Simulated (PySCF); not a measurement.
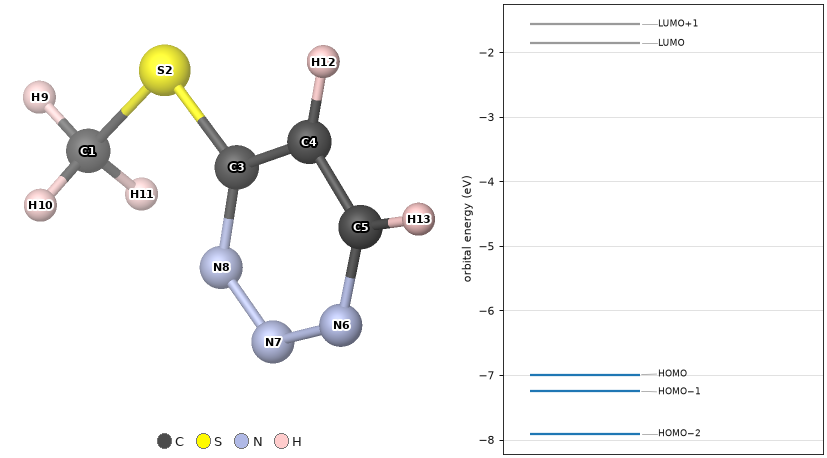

C₄H₅N₃S, SMILES CSc1ccnnn1. Kohn-Sham orbital energies near the frontier, PBE0/def2-SVPD with PySCF 2.14.0, at a GFN2-xTB geometry (no frequency check), isolated molecule; empty levels in grey, levels within 0.03 eV side by side.

Question: Where do the frontier orbitals lie?

Answer: HOMO at −6.99 eV, LUMO at −1.86 eV, 5.13 eV apart.

Question: List the levels with the atoms that carry most of them (a dash for levels above zero or within 0.03 eV of another, where shares mean little).

Answer:
```csv
orbital,energy (eV),Löwdin shares
LUMO+1,−1.56,"C3 23 %, C5 19 %, N6 17 %"
LUMO,−1.86,"N7 26 %, C4 23 %, N8 14 %"
HOMO,−6.99,"N7 46 %, N6 23 %, N8 16 %"
HOMO−1,−7.25,"S2 55 %, C3 9 %, C1 8 %"
HOMO−2,−7.91,"N8 37 %, N6 34 %, C5 6 %"
```

Caveats: the tight-binding geometry is rougher than a DFT one and adds to the error; one conformer of a flexible molecule; empty levels above zero depend strongly on the basis.

The TDDFT PBE0/def2-SVPD run behind this (13 atoms in its input) took 1.9 min (wall time) on one thread of Intel Xeon at 2.5 GHz, with a peak memory of 0.84 GiB. The host was shared with other jobs.
